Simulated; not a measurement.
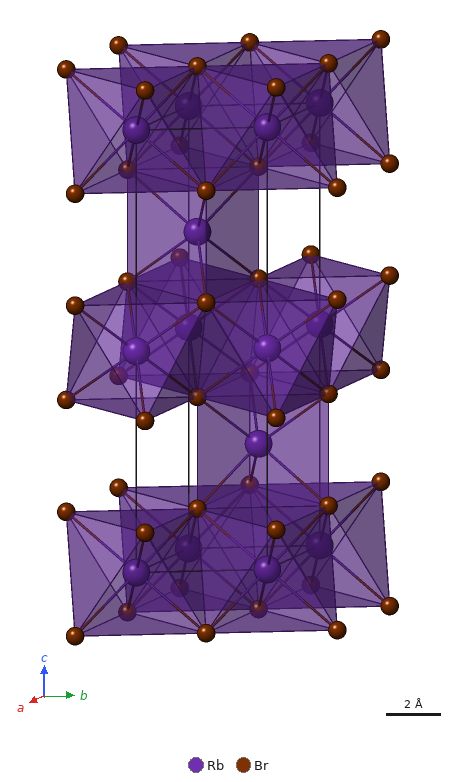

Figure 1. The structure as given in the input (polyhedral view of the cell of the calculation, seen slightly off an axis; polyhedra are completed across the faces of the cell).

## Single-point calculation, with input and output: RbBr

The run: single-point calculation of RbBr (P6₃/mmc, 8 atoms in the cell). Method and program: DFT, PBE, plane waves, PAW, no spin polarisation.

The structure was built on a prototype by a generator; it need not be a known phase.

Input file
```yaml
crystal:
  lattice:
    - [4.8900600333, 0.0, 0.0]
    - [-2.4450300167, 4.2349162149, 0.0]
    - [0.0, 0.0, 16.7235669744]
  atoms:
    - { symbol: Rb, position: [0.0, 0.0, 0.0] }
    - { symbol: Br, position: [0.6666666667, 0.3333333333, 0.123497069] }
    - { symbol: Rb, position: [0.3333333333, 0.6666666667, 0.25] }
    - { symbol: Br, position: [0.6666666667, 0.3333333333, 0.376502931] }
    - { symbol: Rb, position: [0.0, 0.0, 0.5] }
    - { symbol: Br, position: [0.3333333333, 0.6666666667, 0.623497069] }
    - { symbol: Rb, position: [0.6666666667, 0.3333333333, 0.75] }
    - { symbol: Br, position: [0.3333333333, 0.6666666667, 0.876502931] }
basis:
  ecutwfc: 420
kpoints:
  mp_grid: { grid: [4, 4, 1] }
hamiltonian:
  xc: pbe
scf:
  occupations: { method: gaussian, width: 0.02 }
output:
  forces: true
  eigenvalues: true
  stress: true
```

Run on 1 thread of AMD EPYC (Zen 5), 176 GiB of memory available, shared host.

Launched with:
```bash
dft run input.yaml --threads 1 --pin off --max-ram 2560MiB --backend cpu --events-out ev --progress --plain --runs-dir out
```

Log
```
Engine: dft, x86_64-unknown-linux-gnu
Pseudopotentials: kind: paw
Pseudopotential: Rb, paw, valence charge 9, recommended cutoff 420 eV (normal), Rb.paw
Pseudopotential: Br, paw, valence charge 7, recommended cutoff 420 eV (normal), Br.paw
Functional definition: PBE
  parameter kappa = 0.804
  parameter beta = 0.06672455060314922
  exchange = pbe_x(kappa = kappa, mu = beta*pi^2/3)
  correlation = pbe_c(beta = beta)
Crystal: 8 atoms, lattice volume = 346.328 Å³
Basis set: ecut = 420 eV, 6817 PW (Γ), exchange–correlation on 72×72×240 points (8 copies of the dense FFT grid, shifted against one another)
Bands: 40, of which v1, the nominal top of the filled ones, is band 32 counted from 1 (31 counted from 0)
Symmetry: 24 space group operations
Space group: P63/mmc (ITA 194), of the structure as read, at distance tolerance 7.0e-5 Å
k-points: 4 of 16
Non-local potential: Rb, projectors of the file, l = 0: 3, l = 1: 2, l = 2: 2
Non-local potential: Br, projectors of the file, l = 0: 2, l = 1: 2, l = 2: 2
PAW form: soft (Blöchl's): semilocal exchange-correlation on the pseudo side does not see the compensation charge
PAW one-centre angular grid: Rb, 110 points (default); XC on 64 Gauss nodes
PAW one-centre angular grid: Br, 110 points (default); XC on 64 Gauss nodes
Initial density: superposition of atomic densities (neutral atoms: chi_scale 0, normalization atom), corrected by the library's trained network
Initial wavefunctions: pseudopotential atomic-orbital guess
Functional: x = pbe(κ = 0.804, μ = 0.2195149727645171), c = pbe(β = 0.06672455060314922)
SCF iter   1: F=—  HF=-24216.166109 eV  |F-HF|=—  |Δ(HF+E_count)|=         —  Δρ=2.86e-4  dr2=6.68e-4  ethr=1.77e-3  ⟨swp⟩=14.5  Hψ=932  notcnv=0
preconditioner: auto → Resta (q_TF=auto, 2.059 Å⁻¹)  ε∞=2.5  [insulator: Δε(μ)=4.002 eV  Ē_g=12.216 eV  σ=0.020 eV  W_gap=1.00  n_scr=52 (ndim 8)  ℏωp=14.9 eV  f_vac=0.107  D(μ)=0.00/eV (n_scr^D=0)  ε∞_Penn≈2.5]
SCF iter   2: F=—  HF=-24216.166691 eV  |F-HF|=—  |Δ(HF+E_count)|=   5.82e-4  Δρ=1.43e-4  dr2=1.30e-4  ethr=1.04e-6  ⟨swp⟩=3.5  Hψ=486  notcnv=0  defer=5
SCF iter   3: F=—  HF=-24216.166789 eV  |F-HF|=—  |Δ(HF+E_count)|=   9.74e-5  Δρ=4.86e-5  dr2=7.55e-6  ethr=2.03e-7  ⟨swp⟩=2.0  Hψ=262  notcnv=0  defer=1
automatic band count: iteration 3 solves 39 bands in place of 40: the levels show a gap, and the empty bands left out lie too high to hold charge; the band table lists the bands solved (type scf.n_extra_bands for more)
SCF iter   4: F=—  HF=-24216.166654 eV  |F-HF|=—  |Δ(HF+E_count)|=   1.35e-4  Δρ=1.53e-5  dr2=1.10e-6  ethr=1.18e-8  ⟨swp⟩=2.0  Hψ=265  notcnv=0  defer=1
SCF iter   5: F=—  HF=-24216.166655 eV  |F-HF|=—  |Δ(HF+E_count)|=   1.66e-6  Δρ=6.27e-6  dr2=1.72e-7  ethr=1.72e-9  ⟨swp⟩=2.0  Hψ=203  notcnv=0  defer=1
SCF iter   6: F=-24216.166656 eV  HF=-24216.166655 eV  |F-HF|=1.43e-8  |Δ(HF+E_count)|=   3.08e-7  Δρ=1.43e-6  dr2=8.57e-9  ethr=1.56e-10  ⟨swp⟩=8.2  Hψ=700  notcnv=0
SCF 1 converged in 6 iterations: F = -24216.166656 eV  dr2 = 8.57e-9
  greatest PAW one-centre occupation: 0.973 electrons in one spin orbital (limit 2), on the Rb atom at site 4 (counted from 0), in its partial waves of l = 0
```

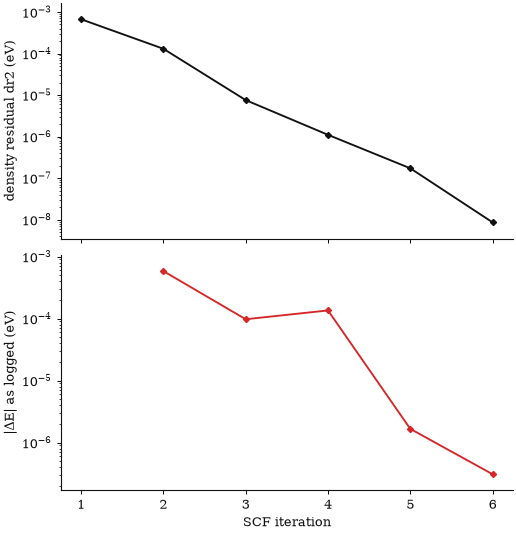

Figure 2. Convergence of the self-consistent field: density residual dr2 and size of the energy change against the SCF iteration. The residual falls at every step.

```
SCF converged after 6 iterations
Free energy (F): -24216.166656 eV
Harris-Foulkes:  -24216.166655 eV  (|F-HF|=1.43e-8)
Internal energy: -24216.166656 eV  (E = F + TS)
E sigma→0 (E₀):  -24216.166656 eV
Fermi energy:    2.905313 eV
--- Per-component energies (eV) ---
  E_band       = -460.680026
  E_kinetic    = 1306.266430
  E_local      = -3320.095896  (includes V_loc(G=0)·N_el)
  E_nonlocal   = 972.879000
  E_hartree    = 870.265159
  E_xc         = -1583.912690
  E_vxc        = -966.297089  (∫ρ·V_xc dr)
  E_paw        = -19458.215393  (= ΣΔE_a)
  E_vpaw       = -193.963460  (= ΣTr[D̂ρ^β])
  E_aug_tail   = -0.000004  (compensation charges beyond the density's cutoff)
  E_ewald      = -3003.353263
  E_smearing   = -0.000000  (= −TS)
  E_closure    = 0.000000  (closes the sum)
  Σ components = -24216.166656   (vs F -24216.166656, Δ=0.00e0)
--- Forces (eV/Å), atoms counted from 1 ---
  atom   1  Rb    -0.00000000    -0.00000000     0.00000000
  atom   2  Br     0.00000000    -0.00000000    -0.00557370
  atom   3  Rb     0.00000000     0.00000000     0.00000000
  atom   4  Br     0.00000000    -0.00000000     0.00557370
  atom   5  Rb     0.00000000    -0.00000000     0.00000000
  atom   6  Br    -0.00000000     0.00000000    -0.00557370
  atom   7  Rb    -0.00000000    -0.00000000     0.00000000
  atom   8  Br    -0.00000000     0.00000000     0.00557370
  max |Σ_I F_I| component: 8.67e-19 eV/Å
--- Stress (GPa, compression-positive) ---
       -0.009800      -0.000000      -0.000000
       -0.000000      -0.009800       0.000000
       -0.000000       0.000000      -0.012726
  P = ⅓ Tr σ = -0.0108 GPa (-0.108 kbar)
--- Band table (eV) ---
  k-point 0: bands = ["-23.9140", "-23.9140", "-23.7477", "-23.7476", "-11.3485", "-11.3453", "-11.3295", "-11.3262", "-7.9873", "-7.9873", "-7.9873", "-7.9873", "-7.9492", "-7.9445", "-7.8206", "-7.8206", "-7.8206", "-7.8206", "-7.7963", "-7.7901", "-0.1774", "0.1894", "0.3983", "0.5868", "0.5868", "0.6281", "0.6281", "0.7237", "0.7237", "0.7686", "0.7686", "0.9017", "4.9090", "5.8907", "6.1137", "7.5009", "7.6725", "7.6977", "7.8788"]
  k-point 1: bands = ["-23.9116", "-23.9116", "-23.7452", "-23.7452", "-11.3434", "-11.3329", "-11.3121", "-11.3015", "-8.0245", "-8.0180", "-8.0031", "-8.0020", "-7.9779", "-7.9718", "-7.8489", "-7.8444", "-7.8360", "-7.8348", "-7.8176", "-7.8159", "0.0140", "0.1533", "0.3081", "0.3232", "0.4788", "0.4875", "0.5792", "0.5829", "0.6562", "0.6771", "0.6813", "0.8318", "5.9839", "6.4283", "6.7637", "6.9281", "7.4585", "7.5192", "8.1931"]
  k-point 2: bands = ["-23.9092", "-23.9092", "-23.7427", "-23.7427", "-11.3551", "-11.3194", "-11.2959", "-11.2581", "-8.0676", "-8.0429", "-8.0188", "-8.0166", "-8.0096", "-7.9996", "-7.8851", "-7.8747", "-7.8512", "-7.8488", "-7.8317", "-7.8311", "-0.0877", "0.1505", "0.1871", "0.2959", "0.3040", "0.3576", "0.5219", "0.5698", "0.6005", "0.6483", "0.6638", "0.7722", "6.4173", "6.8775", "7.1134", "7.6133", "7.6933", "7.7664", "7.9215"]
  k-point 3: bands = ["-23.9092", "-23.9092", "-23.7427", "-23.7427", "-11.3444", "-11.3296", "-11.2850", "-11.2692", "-8.0603", "-8.0576", "-8.0204", "-8.0124", "-8.0092", "-7.9992", "-7.8667", "-7.8660", "-7.8614", "-7.8480", "-7.8413", "-7.8374", "0.1015", "0.1810", "0.1961", "0.2421", "0.3541", "0.4138", "0.4558", "0.4825", "0.5181", "0.5427", "0.6971", "0.7344", "6.9353", "6.9850", "7.3610", "7.6031", "7.7655", "7.8405", "8.1244"]
```

Summary

- outcome: converged
- space group (tolerance 0.01 Å): P6₃/mmc (194)
- electrons treated: 64
- free energy: −24216.1667 eV
- Fermi energy: 2.905 eV
- gap on the k-point mesh: 4.01 eV
- pressure: −0.01 GPa
- largest force (length of the vector): 0.006 eV/Å
- wall time: 1.4 s
- peak memory: 0.51 GiB

Remarks

Settings chosen away from the usual ones: kpoints.mp_grid.grid set to [4, 4, 1] (from [6, 6, 2]). These settings are looser than, or depart from, a standard set-up, so the numbers are not reference values for this system.
